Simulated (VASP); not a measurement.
# A VASP study of Germanium (r2SCAN): structure first, properties next, part 2 of 5

How well does r2SCAN reproduce what experiment finds for Germanium? The cell is relaxed first, and properties follow on it. Left out of this account: 1 further run (core levels: core levels are not valid at this level). The start is a cell from a database of measured crystal structures.

VASP 6.6.1, plane waves and PAW; the level of theory is named at each step.

So far, gap on the k-mesh (eV): step 2 (full relaxation (r2SCAN)) 0.378. The relaxed cell has a = 5.663 Å (conventional setting).

### Step 4. Bands along the symmetry lines (r2SCAN)

Level of this step: r2SCAN; plane waves and PAW (Ge_d) (VASP).

The mesh alone shows little of the dispersion and can miss band extrema, so KPOINTS_OPT adds a path through the symmetry points after the self-consistent cycle.

INCAR reads:

```
SYSTEM = Ge
PREC = Accurate
ENCUT = 410
EDIFF = 1E-06
NELM = 100
ISMEAR = 0
SIGMA = 0.05
LREAL = .FALSE.
ALGO = Normal
METAGGA = R2SCAN
LASPH = .TRUE.
NBANDS = 26
LORBIT = 11
LWAVE = .FALSE.
LCHARG = .FALSE.
KPAR = 2
```

POSCAR reads:

```
Ge
1.0
    0.0000000000      2.8315135721      2.8315135721
    2.8315135721      0.0000000000      2.8315135721
    2.8315135721      2.8315135721      0.0000000000
Ge
2
Direct
    0.0000000000      0.0000000000      0.0000000000
    0.2500000000      0.2500000000      0.2500000000
```

KPOINTS reads:

```
Automatic mesh
0
Gamma
6 6 6
0 0 0
```

KPOINTS_OPT reads:

```
Line mode
16
Line-mode
Reciprocal
  0.00000000   0.00000000   0.00000000 GAMMA
  0.50000000   0.00000000   0.50000000 X

  0.50000000   0.00000000   0.50000000 X
  0.50000000   0.25000000   0.75000000 W

  0.50000000   0.25000000   0.75000000 W
  0.37500000   0.37500000   0.75000000 K

  0.37500000   0.37500000   0.75000000 K
  0.00000000   0.00000000   0.00000000 GAMMA

  0.00000000   0.00000000   0.00000000 GAMMA
  0.50000000   0.50000000   0.50000000 L

  0.50000000   0.50000000   0.50000000 L
  0.62500000   0.25000000   0.62500000 U

  0.62500000   0.25000000   0.62500000 U
  0.50000000   0.25000000   0.75000000 W

  0.50000000   0.25000000   0.75000000 W
  0.50000000   0.50000000   0.50000000 L

  0.50000000   0.50000000   0.50000000 L
  0.37500000   0.37500000   0.75000000 K

  0.62500000   0.25000000   0.62500000 U
  0.50000000   0.00000000   0.50000000 X
```

The projector-augmented-wave data sets are Ge_d (PBE family, release 64).

Command:

```console
$ mpirun -np 2 vasp_std
```

Output:

```text
[banner, memory and clock lines left out]
running    2 mpi-ranks, on    1 nodes
 distrk:  each k-point on    1 cores,    2 groups
 distr:  one band on    1 cores,    1 groups

 POSCAR found type information on POSCAR Ge
 POSCAR found :  1 types and       2 ions
 [... a notice as in an earlier step ...]

 LDA part: xc-table for (None), standard interpolation
 POSCAR, INCAR and KPOINTS ok, starting setup
 FFT: planning ... GRIDC
 FFT: planning ... GRID_SOFT
 FFT: planning ... GRID
 WAVECAR not read
 entering main loop
       N       E                     dE             d eps       ncg     rms          rms(c)
DAV:   1     0.167459673416E+03    0.16746E+03   -0.11913E+04  1064   0.267E+03
DAV:   2    -0.254409710997E+01   -0.17000E+03   -0.16206E+03   840   0.537E+02
DAV:   3    -0.295518066565E+02   -0.27008E+02   -0.26805E+02   932   0.117E+02
DAV:   4    -0.303848759938E+02   -0.83307E+00   -0.83256E+00   918   0.240E+01
DAV:   5    -0.303965752332E+02   -0.11699E-01   -0.11698E-01  1004   0.305E+00    0.338E+00
DAV:   6    -0.277180358927E+02    0.26785E+01   -0.28773E-01   876   0.738E+00    0.196E+00
DAV:   7    -0.276996856873E+02    0.18350E-01   -0.82656E-02  1088   0.333E+00    0.259E-01
DAV:   8    -0.276990918642E+02    0.59382E-03   -0.55836E-03  1112   0.990E-01    0.107E-01
DAV:   9    -0.276992227199E+02   -0.13086E-03   -0.64431E-03  1116   0.142E+00    0.675E-02
DAV:  10    -0.276989662087E+02    0.25651E-03   -0.44072E-04  1138   0.329E-01    0.319E-02
DAV:  11    -0.276988857348E+02    0.80474E-04   -0.26992E-04  1214   0.268E-01    0.447E-03
DAV:  12    -0.276988882555E+02   -0.25207E-05   -0.16355E-05   984   0.398E-02    0.338E-03
DAV:  13    -0.276988912224E+02   -0.29669E-05   -0.47919E-07   702   0.778E-03    0.156E-03
DAV:  14    -0.276988917661E+02   -0.54373E-06   -0.24079E-07   472   0.799E-03
   1 F= -.27698892E+02 E0= -.27698892E+02  d E =-.279847E-09
 Start KPOINTS_OPT (optional k-point list driver)
k-point batch [1-16\160]
       N       E                     dE             ncg
DAV:   1    -0.355946388197E+04   -0.10524E+05     1016
DAV:   2    -0.619529997596E+04   -0.26358E+04      848
DAV:   3    -0.660719678961E+04   -0.41190E+03      898
DAV:   4    -0.661907902535E+04   -0.11882E+02      932
DAV:   5    -0.661924320819E+04   -0.16418E+00      928
DAV:   6    -0.661924719922E+04   -0.39910E-02      916
DAV:   7    -0.661924734137E+04   -0.14214E-03      952
DAV:   8    -0.661924734739E+04   -0.60230E-05      872
DAV:   9    -0.661924734761E+04   -0.22045E-06      532
[...]
k-point batch [145-160\160]
       N       E                     dE             ncg
DAV:   1    -0.358426655585E+04   -0.18713E+05     1044
DAV:   2    -0.633213783961E+04   -0.27479E+04      832
DAV:   3    -0.676299681636E+04   -0.43086E+03     1012
DAV:   4    -0.677530273214E+04   -0.12306E+02      940
DAV:   5    -0.677547347006E+04   -0.17074E+00      974
DAV:   6    -0.677547784896E+04   -0.43789E-02      898
DAV:   7    -0.677547801468E+04   -0.16572E-03      990
DAV:   8    -0.677547802206E+04   -0.73783E-05      852
DAV:   9    -0.677547802235E+04   -0.29040E-06      550
```

Elapsed: 78 s, on 2 MPI ranks of Intel Xeon 6975P-C (Granite Rapids), shared host; peak memory 0.31 GiB.

From OUTCAR (step 4):

```text
 Found     16 irreducible k-points:

   k-points           NKPTS =     16   k-points in BZ     NKDIM =     16   number of bands    NBANDS=     26

   NELECT =      28.0000    total number of electrons

 E-fermi :   4.9724

 k-point     1 :       0.0000    0.0000    0.0000
  band No.  band energies     occupation
    ...
     10     -20.4307      2.00000
     11      -8.5015      2.00000
     12       4.7800      2.00000
     13       4.7801      2.00000
     14       4.7801      2.00000
     15       5.1581      0.00000
     16       7.4910      0.00000
     17       7.4911      0.00000
     18       7.4911      0.00000
     19      11.8295      0.00000
    ...

 k-point     3 :       0.3333    0.0000    0.0000
  band No.  band energies     occupation
    ...
     10     -20.4095      2.00000
     11      -7.1732      2.00000
     12      -1.4917      2.00000
     13       3.5517      2.00000
     14       3.5518      2.00000
     15       5.4414      0.00000
     16       8.7966      0.00000
     17       8.7967      0.00000
     18      12.3012      0.00000
     19      13.2412      0.00000
    ...

  Total        0.0124075      0.0124075      0.0124075      0.0000000     -0.0000000     -0.0000000
  in kB        0.4378338      0.4378338      0.4378338      0.0000000     -0.0000000     -0.0000000
  external PRESSURE =       0.4378338 kB  Pullay stress =       0.0000000 kB

  FREE ENERGIE OF THE ION-ELECTRON SYSTEM (eV)
  ---------------------------------------------------
  free  energy   TOTEN  =       -27.6988917661 eV

  energy  without entropy=      -27.6988917658  energy(sigma->0) =      -27.69889177

[... 13 parts as in an earlier step ...]

[... 2 further parts left out ...]
```

Spin-orbit coupling is off here; it would split degenerate levels, and it lifts a valence top of Ge p states by about 0.1 eV.

Numbers from this step:

```yaml
bands: 26
fermi_energy: 4.972 eV
pressure: 0.04378 GPa
least_gap_on_mesh_and_path: 0.3780 eV
least_direct_gap_on_mesh_and_path: 0.3780 eV
```

The electronic bands at the labelled points (eV, zero at the valence-band top; v1 is the highest filled band, c1 the lowest empty one):

| point | v3 | v2 | v1 | c1 | c2 | c3 | c4 |
| --- | --- | --- | --- | --- | --- | --- | --- |
| Γ | 0.00 | 0.00 | 0.00 | 0.38 | 2.71 | 2.71 | 2.71 |
| X | -9.21 | -3.22 | -3.22 | 0.97 | 0.97 | 10.08 | 10.08 |
| W | -9.10 | -4.04 | -4.04 | 4.67 | 4.67 | 5.06 | 5.06 |
| K | -8.58 | -4.48 | -2.76 | 1.39 | 4.41 | 7.69 | 7.81 |
| Γ | 0.00 | 0.00 | 0.00 | 0.38 | 2.71 | 2.71 | 2.71 |
| L | -7.85 | -1.48 | -1.48 | 0.43 | 3.99 | 3.99 | 7.65 |
| U | -8.58 | -4.48 | -2.76 | 1.39 | 4.41 | 7.69 | 7.81 |
| W | -9.10 | -4.04 | -4.04 | 4.67 | 4.67 | 5.06 | 5.06 |
| L | -7.85 | -1.48 | -1.48 | 0.43 | 3.99 | 3.99 | 7.65 |
| K | -8.58 | -4.48 | -2.76 | 1.39 | 4.41 | 7.69 | 7.81 |
| jump to U | -8.58 | -4.48 | -2.76 | 1.39 | 4.41 | 7.69 | 7.81 |
| X | -9.21 | -3.22 | -3.22 | 0.97 | 0.97 | 10.08 | 10.08 |

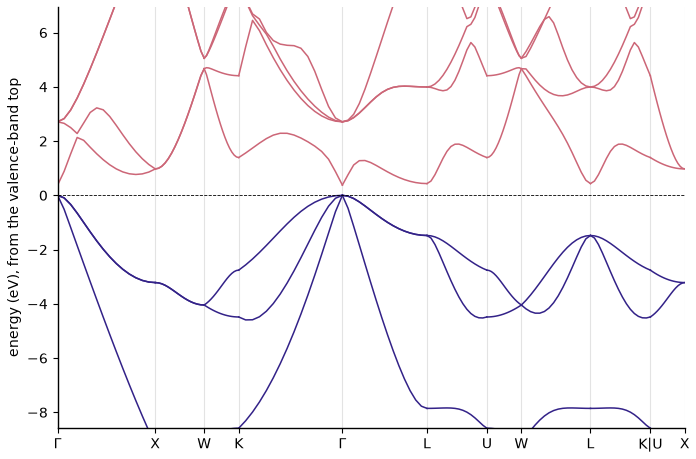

Electronic bands along the path; lines of filled and empty bands in two colours.

The path finds the gap of the mesh within 0.02 eV, so the mesh comes close to both band edges.

### Step 5. Total and projected DOS (r2SCAN)

A density of states needs more k-points than a total energy; ISMEAR = -5 takes tetrahedra, and LORBIT projects the states on the PAW spheres. The mesh is finer than in the run before.

INCAR, as its differences from that of step 4:

```diff
@@ -5,3 +5,3 @@
 NELM = 100
-ISMEAR = 0
+ISMEAR = -5
 SIGMA = 0.05
@@ -16 +16,2 @@
 KPAR = 2
+NEDOS = 2001
```

POSCAR is that of step 4.

KPOINTS reads:

```
Automatic mesh
0
Gamma
9 9 9
0 0 0
```

Command:

```console
$ mpirun -np 2 vasp_std
```

Output:

```text
[... set-up lines as in an earlier step ...]
 entering main loop
       N       E                     dE             d eps       ncg     rms          rms(c)
DAV:   1     0.164307906728E+03    0.16431E+03   -0.11741E+04  2288   0.265E+03
DAV:   2    -0.266149799859E+01   -0.16697E+03   -0.15907E+03  1836   0.520E+02
DAV:   3    -0.296222520579E+02   -0.26961E+02   -0.26751E+02  2052   0.118E+02
DAV:   4    -0.304217617956E+02   -0.79951E+00   -0.79904E+00  2030   0.234E+01
DAV:   5    -0.304329644536E+02   -0.11203E-01   -0.11202E-01  2158   0.303E+00    0.335E+00
DAV:   6    -0.277525431111E+02    0.26804E+01   -0.28834E-01  1956   0.738E+00    0.195E+00
DAV:   7    -0.277349086627E+02    0.17634E-01   -0.81100E-02  2384   0.333E+00    0.259E-01
DAV:   8    -0.277343063969E+02    0.60227E-03   -0.54866E-03  2420   0.985E-01    0.106E-01
DAV:   9    -0.277344050639E+02   -0.98667E-04   -0.64046E-03  2482   0.141E+00    0.671E-02
DAV:  10    -0.277341527406E+02    0.25232E-03   -0.43621E-04  2474   0.327E-01    0.318E-02
DAV:  11    -0.277340722534E+02    0.80487E-04   -0.27540E-04  2638   0.272E-01    0.464E-03
DAV:  12    -0.277340747487E+02   -0.24953E-05   -0.16726E-05  2206   0.411E-02    0.337E-03
DAV:  13    -0.277340776082E+02   -0.28595E-05   -0.47827E-07  1508   0.644E-03    0.148E-03
DAV:  14    -0.277340783444E+02   -0.73622E-06   -0.29398E-07  1034   0.904E-03
   1 F= -.27734078E+02 E0= -.27734078E+02  d E =0.000000E+00
```

Wall time 32 s (2 MPI ranks); peak memory 0.31 GiB; 62 s of CPU time.

OUTCAR, selected parts (step 5):

```text
   k-points           NKPTS =     35   k-points in BZ     NKDIM =     35   number of bands    NBANDS=     26

   NELECT =      28.0000    total number of electrons

 E-fermi :   4.7963

 k-point     1 :       0.0000    0.0000    0.0000
  band No.  band energies     occupation
    ...
     10     -20.4381      2.00000
     11      -8.5090      2.00000
     12       4.7732      2.00000
     13       4.7733      2.00000
     14       4.7733      2.00000
     15       5.1498      0.00000
     16       7.4859      0.00000
     17       7.4860      0.00000
     18       7.4860      0.00000
     19      11.8282      0.00000
    ...

  Total        0.0361791      0.0361791      0.0361791      0.0000000      0.0000000     -0.0000000
  in kB        1.2766819      1.2766819      1.2766819      0.0000000      0.0000000     -0.0000000
  external PRESSURE =       1.2766819 kB  Pullay stress =       0.0000000 kB

 POSITION                                       TOTAL-FORCE (eV/Angst)
 -----------------------------------------------------------------------------------
      0.00000      0.00000      0.00000         0.000000     -0.000000      0.000000
      1.41576      1.41576      1.41576        -0.000000      0.000000     -0.000000
 -----------------------------------------------------------------------------------
    total drift:                                0.000000      0.000000      0.000000

  FREE ENERGIE OF THE ION-ELECTRON SYSTEM (eV)
  ---------------------------------------------------
  free  energy   TOTEN  =       -27.7340783444 eV

  energy  without entropy=      -27.7340783444  energy(sigma->0) =      -27.73407834

[... 7 parts as in an earlier step ...]

[... 9 further parts left out ...]
```

This step gave:

| Quantity | Value |
| --- | --- |
| irreducible k-points | 35 |
| free energy (TOTEN) | -27.73 eV |
| Fermi energy | 4.796 eV |
| pressure | 0.1277 GPa |
| gap on the k-mesh | 0.3765 eV |
| least direct gap on the k-mesh | 0.3765 eV |

The density of states has structure finer than the step of the table below, so its rows give means over 1 eV, whole bins alone (the curve runs from -12.0 to 8.32 eV). Peaks (eV: height): total -4.2: 1.55, 2.0: 1.91, 3.8: 1.80, 6.9: 1.58; Ge p -4.2: 0.684, -3.1: 0.759, 3.8: 0.565, 6.9: 0.583; Ge s -10.9: 0.559, -7.8: 0.614, 2.0: 0.336; Ge d 3.8: 0.217, 5.2: 0.195, 6.9: 0.193, 8.1: 0.188.

States under -12.0 eV and over 8.3 eV are left out. The density of states by energy, zero at the valence-band top; means over each step; values in states/eV/cell:

| energy (eV) | total | Ge p | Ge s | Ge d |
| --- | --- | --- | --- | --- |
| -11 | 0.806 | 0.0427 | 0.484 | 0.00765 |
| -10 | 0.576 | 0.0441 | 0.340 | 0.00739 |
| -9 | 0.142 | 0.0175 | 0.0783 | 0.00227 |
| -8 | 0.794 | 0.133 | 0.388 | 0.0124 |
| -7 | 0.497 | 0.0985 | 0.226 | 0.00913 |
| -6 | 0.266 | 0.0586 | 0.117 | 0.00614 |
| -5 | 0.162 | 0.0412 | 0.0656 | 0.00446 |
| -4 | 1.06 | 0.475 | 0.0617 | 0.0181 |
| -3 | 1.39 | 0.699 | 0.0468 | 0.0305 |
| -2 | 1.21 | 0.665 | 0.0229 | 0.0390 |
| -1 | 0.462 | 0.266 | 0.00567 | 0.0219 |
| 0 | 0.0418 | 0.0248 | 2.3e-4 | 0.00270 |
| 1 | 0.297 | 0.0610 | 0.0632 | 0.0247 |
| 2 | 1.50 | 0.372 | 0.266 | 0.128 |
| 3 | 0.893 | 0.269 | 0.120 | 0.0806 |
| 4 | 1.43 | 0.464 | 0.0891 | 0.167 |
| 5 | 1.17 | 0.392 | 0.0461 | 0.154 |
| 6 | 0.953 | 0.337 | 0.0358 | 0.128 |
| 7 | 1.21 | 0.449 | 0.0507 | 0.147 |

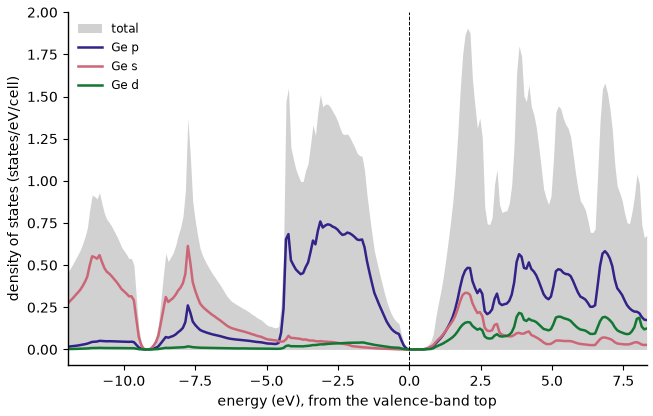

Density of states against energy.

The gap on this mesh is 0.38 eV. In the top eV of the valence band the largest shares in the PAW spheres are Ge p 58 % and Ge d 6 %; in the lowest eV of the conduction band, Ge s 22 %, Ge p 20 % and Ge d 8 %. The rest lies in smaller channels or between the spheres.

[end of part 2 of 5]

[Lines on the potential files, build, host, timing and source positions are cut from VASP's logs without a mark.]

[Logs are printed without paths, hosts, clocks, repeated set-up lines and the standing remarks that a program may print on its own settings, such as how far it seeks lower states.]

[Hosts, paths, dates, database ids (printed as entryN), source tags and the programs' standing remarks are cut or masked in the printed files.]

[A measured line is paired with the nearest computed mode of its activity, which favours agreement.]

[In band tables of VASP the shares of atoms and orbitals are scaled to a sum of 1 inside the atoms' spheres.]
